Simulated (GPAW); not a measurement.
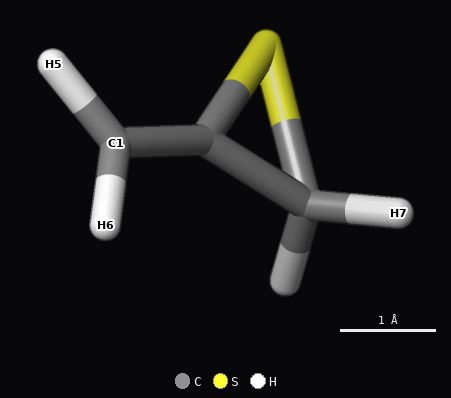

*The input geometry (stick view, seen at a tilt; atoms are numbered from 1 in the order of the input).*

Bond lengths as drawn: C–C 1.31 to 1.45 Å, C–H 1.08 Å and C–S 1.74 to 1.83 Å.

# Run report: C3H4S, property calculation

The run: property calculation of C3H4S. Method and program: PBE/dzp, scalar-relativistic datasets (GPAW 26.7.0).

The geometry comes from this level: GFN2-xTB.

## Input file (run.py)
```python
import numpy as np
from ase.io import read
from ase.units import Debye
from gpaw import GPAW

# Set up the molecule
atoms = read("mol.sdf")
atoms.center(vacuum=4.5)

# DFT calculator
calc = GPAW(mode="lcao",
            basis="dzp",
            h=0.22,
            xc="PBE",
            maxiter=100,
            symmetry="off",
            txt="mol.txt")
atoms.calc = calc

energy = atoms.get_potential_energy()
print(f"Energy = {energy:.5f} eV")
forces = atoms.get_forces()
print("Forces (eV/Ang)")
for symbol, f in zip(atoms.symbols, forces):
    print(f'{symbol:2} {f[0]:9.4f} {f[1]:9.4f} {f[2]:9.4f}')
dipole = atoms.get_dipole_moment() / Debye
print(f"Dipole                  {np.linalg.norm(dipole):.3f} D")
homo, lumo = calc.get_homo_lumo()
print(f"HOMO = {homo:.3f} eV")
print(f"LUMO = {lumo:.3f} eV")
print(f"Gap: {lumo - homo:.3f} eV")
```

## File mol.sdf
```

     RDKit          3D

  8  8  0  0  0  0  0  0  0  0999 V2000
   -0.5597    1.2909   -0.1971 C   0  0  0  0  0  0  0  0  0  0  0  0
   -0.1546    0.0466   -0.2447 C   0  0  0  0  0  0  0  0  0  0  0  0
    0.5794   -1.0340    0.3885 C   0  0  0  0  0  0  0  0  0  0  0  0
   -0.2121   -1.3861   -1.2217 S   0  0  0  0  0  0  0  0  0  0  0  0
   -1.1546    1.7266   -0.9796 H   0  0  0  0  0  0  0  0  0  0  0  0
   -0.3033    1.9181    0.6402 H   0  0  0  0  0  0  0  0  0  0  0  0
    1.6622   -1.0186    0.3763 H   0  0  0  0  0  0  0  0  0  0  0  0
    0.1428   -1.5434    1.2382 H   0  0  0  0  0  0  0  0  0  0  0  0
  2  1  2  0
  3  2  1  0
  4  3  1  0
  4  2  1  0
  5  1  1  0
  6  1  1  0
  7  3  1  0
  8  3  1  0
M  END
$$$$
```

Launch command:
```bash
OMP_NUM_THREADS=1 python run.py
```

## Output
```
Energy = -41.81941 eV
Forces (eV/Ang)
C    -0.2504    0.9679    0.1621
C     0.2671   -1.0830   -0.2721
C     0.0556    0.0252    0.0421
S    -0.1742   -0.5282   -0.6909
H    -0.6436    0.3873   -0.8051
H     0.3367    0.6076    0.8361
H     0.9789    0.1034    0.0191
H    -0.3976   -0.4167    0.7661
Dipole                  1.069 D
HOMO = -5.174 eV
LUMO = -0.699 eV
Gap: 4.475 eV
```

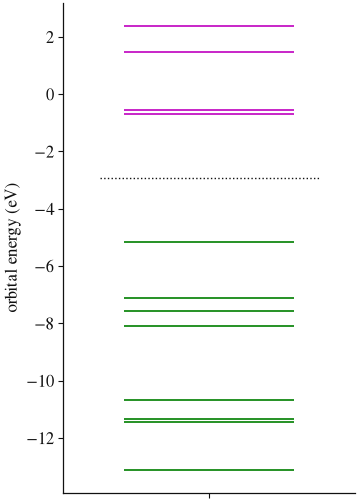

*Orbital energies near the frontier; the dotted line parts filled from empty levels, and levels within 0.02 eV of each other stand side by side.*

Highest filled −5.17 eV, lowest empty −0.70 eV, 4.47 eV apart.

## Results in brief

```tsv
quantity	value
outcome	converged
energy relative to the program's reference atoms	−41.8194 eV
basis functions	72
largest force	1.148 eV/Å
HOMO	−5.17 eV
LUMO	−0.70 eV
dipole moment	1.07 D
hardware	1 thread of Arm Neoverse V2, 24 GiB of memory available, shared host
wall time	6.3 s
peak memory	0.4 GiB
```

## Remarks

On so coarse a grid the energy depends on the position of the molecule, which gives spurious forces.
